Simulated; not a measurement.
## Run report: GaNH2F2 (charge −1), single-point calculation

GaNH2F2, charge −1, multiplicity 2, computed with BLYP/def2-SVP, UKS.

The geometry was optimised with r2SCAN/def2-SVP.

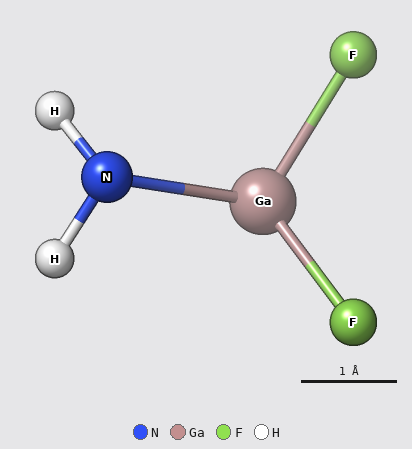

The structure as given in the input (ball-and-stick view, seen at a tilt). Sticks mark near contacts.

**The input**
```yaml
basis:
  gaussian:
    orbitals: def2-SVP
crystal:
  periodic: [false, false, false]
  atoms:
    - symbol: N
      position_ang: [-0.167950, 0.973999, -0.335542]
    - symbol: Ga
      position_ang: [-0.012052, -0.795715, 0.446901]
    - symbol: F
      position_ang: [1.747881, -1.023810, 0.853611]
    - symbol: F
      position_ang: [-0.372116, -1.980480, -0.887827]
    - symbol: H
      position_ang: [0.009236, 1.645631, 0.420185]
    - symbol: H
      position_ang: [-1.162999, 1.116375, -0.543428]
total_charge: -1
hamiltonian:
  xc: {name: BLYP}
magnetization:
  spin_polarized: true
  initial_magnetization: 1
```

Command:
```bash
dft run input.yaml --threads 1 --pin off --max-ram 3480MiB --events-out events.jsonl --progress --plain --runs-dir runs
```

**Log**
```
Functional definition: BLYP
  name "BLYP"
  parameter beta = 0.0042
  parameter a = 0.04918
  parameter b = 0.132
  parameter c = 0.2533
  parameter d = 0.349
  exchange = b88_x(beta = beta)
  correlation = lyp_c(a = a, b = b, c = c, d = d)
939 factors; their error is unknown
mean field evaluation 1: about -59320.7652 eV, gradient 3.8e1 eV
mean field evaluation 2: about -59275.3339 eV, gradient 9.3e1 eV
mean field evaluation 4: about -59325.9107 eV, gradient 1.0e1 eV
mean field evaluation 8: about -59326.2061 eV, gradient 5.9e-2 eV
mean field evaluation 16: about -59326.1540 eV, gradient 6.9e-5 eV
mean field -59326.15395451 eV, -2180.1959451168 hartree, gradient 3.6e-5 eV, S^2 0.751178; 0 other end points of the search recorded, 0 dependent functions left out
reference -59326.15425498 eV, -2180.1959561588 hartree; 30, 29 occupied and 54, 55 virtual orbitals, 939 factors
Total energy: -59326.15425498 eV, -2180.1959561588 hartree
```

**Key numbers**

| quantity | value |
| --- | --- |
| outcome | converged |
| total energy | −2180.195956 hartree |
| basis functions | 84 |
| ⟨S²⟩ | 0.751 |
| SCF solution under orbital rotations | stable |
| hardware | 1 thread of Arm Neoverse V2, 24 GiB of memory available, shared host |
| wall time | 2.8 s |
| peak memory | 0.13 GiB |
